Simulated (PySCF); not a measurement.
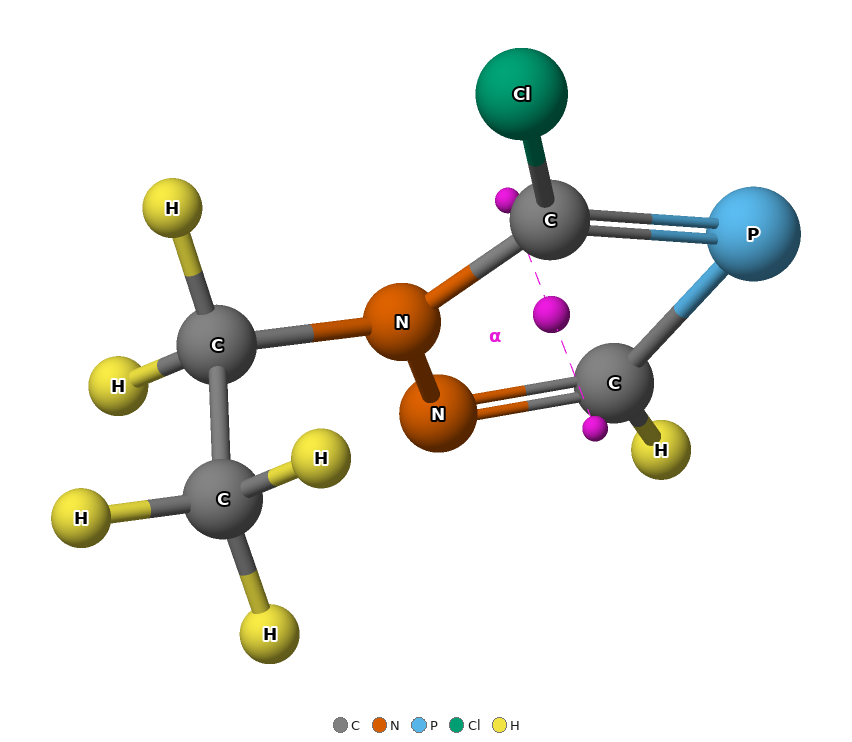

The small points mark where nucleus-independent chemical shifts (NICS) were computed: at the centre of each lettered ring and 1 Å above and below it. Computed geometry: GFN2-xTB optimisation. No frequency run is at hand to confirm it as a minimum. Properties computed with GIAO PBE0/pcSseg-1 NMR shielding, non-relativistic, gas phase (PySCF 2.14.0).

Give NICS(0), NICS(1) and the out-of-plane component NICS(1)zz for each ring (means of the two sides).

```tsv
ring	members	NICS(0)	NICS(1)	NICS(1)zz
α	C2N2P	−12.4	−11.8	−27.2
```

Values in ppm.

Question: What do the values say about the ring currents?

Answer: Ring α: diatropic, as in an aromatic ring. NICS is one index among several.

The geometry is semi-empirical. Around P such bond lengths and angles can be off by a tenth of an ångström or more and by several degrees, and values that hang on the shape move with them.

Run time: the PBE0/pcSseg-1 NMR shielding run behind this (14 atoms in its input) took 80 s of wall time on one thread (processor not recorded).
